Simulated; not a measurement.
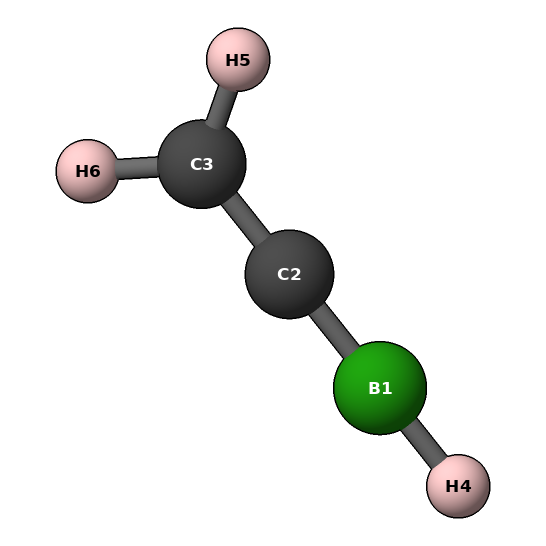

The questions are on Mulliken charges. Computed geometry: PBE0-D4/def2-TZVP optimisation. No frequency run is at hand to confirm it as a minimum. Level of theory: RKS PBE0-D4/def2-TZVP.

List the Mulliken charges.

```csv
atom,value (e)
B1,−0.24
C2,0.03
C3,−0.17
H4,0.08
H5,0.15
H6,0.15
```

Mulliken values depend strongly on the basis set and can even reverse the polarity of a bond.

Timing: the PBE0-D4/def2-TZVP relaxation behind this (6 atoms in its input) took 7 s of wall time on 2 threads of Arm Neoverse V1. The host was shared, so the time is rough. The program was a development build.
